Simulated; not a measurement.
**PPdN3: a trial structure relaxed**

Aim: relax PPdN3 from this start, cubic perovskite type (Pm-3m, No. 221), and see where it ends.

Program: an electronic-structure code. Level of theory: DFT PBE, scalar-relativistic, plane waves, PAW. These are calculated values, not measurements.

2 further runs of the same task are left out: 2 set aside as unsound or not needed. Runs told in other sessions of the task aren't counted.

## Step 1: Starting point

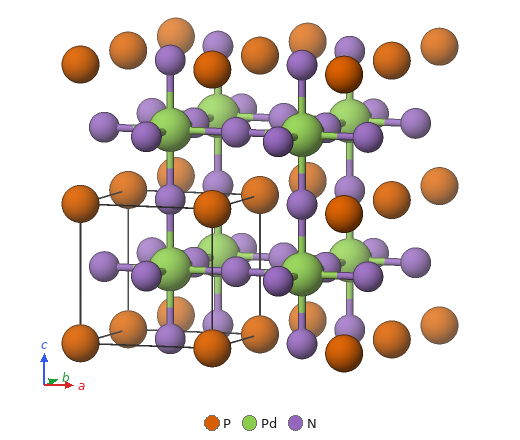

The starting structure, seen slightly off an axis (phosphorus orange, palladium green, nitrogen purple). 2×2×2 cells are drawn. Atoms on the faces are drawn again on the opposite ones.

Structure file:

```xyz
5
Lattice="3.6814 0.0000 0.0000 0.0000 3.6814 0.0000 0.0000 0.0000 3.6814" Properties=species:S:1:pos:R:3 pbc="T T T"
P     0.0000    0.0000    0.0000
Pd    1.8407    1.8407    1.8407
N     0.0000    1.8407    1.8407
N     1.8407    0.0000    1.8407
N     1.8407    1.8407    0.0000
```

## Step 2: Quick check of gap, pressure and forces

The input, input.yaml:

```yaml
crystal:
  lattice:
    - [3.6813810775, 0.0, 0.0]
    - [0.0, 3.6813810775, 0.0]
    - [0.0, 0.0, 3.6813810775]
  atoms:
    - { symbol: P, position: [0.0, 0.0, 0.0] }
    - { symbol: Pd, position: [0.5, 0.5, 0.5] }
    - { symbol: "N", position: [0.0, 0.5, 0.5] }
    - { symbol: "N", position: [0.5, 0.0, 0.5] }
    - { symbol: "N", position: [0.5, 0.5, 0.0] }
basis:
  ecutwfc: 420
kpoints:
  mp_grid: { grid: [6, 6, 6] }
hamiltonian:
  xc: pbe
scf:
  occupations: { method: gaussian, width: 0.1 }
  lower_state_search: "off"
output:
  forces: true
  stress: true
  eigenvalues: true
```

Run with:

```
> dft run input.yaml --threads 1 --pin off --max-ram 2560MiB --backend cpu --events-out ev --progress --plain --runs-dir out
```

Standard output, shortened:

```text
[...]
SCF converged after 6 iterations
Free energy (F): -8867.930278 eV
[...]
E sigma→0 (E₀):  -8867.923896 eV
Entropy (-TS):   -0.012764 eV (-2.553 meV/atom)
Fermi energy:    13.007772 eV
[...]
--- Forces (eV/Å), atoms counted from 1 ---
  atom   1  P     -0.00000000     0.00000000     0.00000000
  atom   2  Pd     0.00000000     0.00000000     0.00000000
  atom   3  N      0.00000000    -0.00000000     0.00000000
  atom   4  N      0.00000000    -0.00000000     0.00000000
  atom   5  N      0.00000000     0.00000000    -0.00000000
[...]
--- Stress (GPa, compression-positive) ---
       40.008682       0.000000       0.000000
       -0.000000      40.008682       0.000000
        0.000000       0.000000      40.008682
  P = ⅓ Tr σ = 40.0087 GPa (400.087 kbar)
--- Band table (eV; the first three rows and the last of 20) ---
  k-point 0: bands = ["-74.6487", "-40.3807", "-40.3807", "-40.3807", "-4.4958", "-2.0574", "-2.0574", "5.1126", "7.3872", "7.3872", "7.3872", "7.7074", "7.7074", "7.7074", "11.7788", "11.7788", "11.7788", "11.9153", "11.9153", "11.9153", "12.1437", "12.1437", "16.7943", "16.7943"]
[...]
```

Wall time 1.4 s (1 thread of Arm Neoverse V2, shared host); peak memory 0.3 GiB.

Read-out: pressure 40.0 GPa, largest force 0.00 eV/Å, gap on this mesh none (metal). Stress or forces are large, so a loose relaxation on a coarse mesh comes first.

(Part 1 of 3 ends here.)
